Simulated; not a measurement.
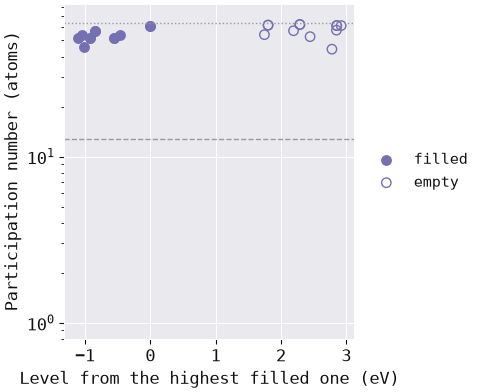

Levels near the gap of a 64-atom cell against the number of atoms over which each spreads (dotted: all atoms; dashed: a fifth of them). Host Si with C on a site of Si.

Calculation on Si63C (defect cell), 64 atoms in the cell; a = 10.87 Å, b = 10.87 Å, c = 10.87 Å, α = 90.00°, β = 90.00°, γ = 90.00°.

Method: DFT, HSE06, PAW, plane waves, one k point, (0.25, 0.25, 0.25).

Q: Which of these levels are localised (under the dashed line)?

A: No level is localised: every one shown spreads over more than a fifth of the cell's atoms.

Q: How far apart are the highest filled and the lowest empty level?

A: The lowest empty level lies 1.75 eV above the highest filled one.

One k point in a finite cell, so levels carry errors of tenths of an eV.
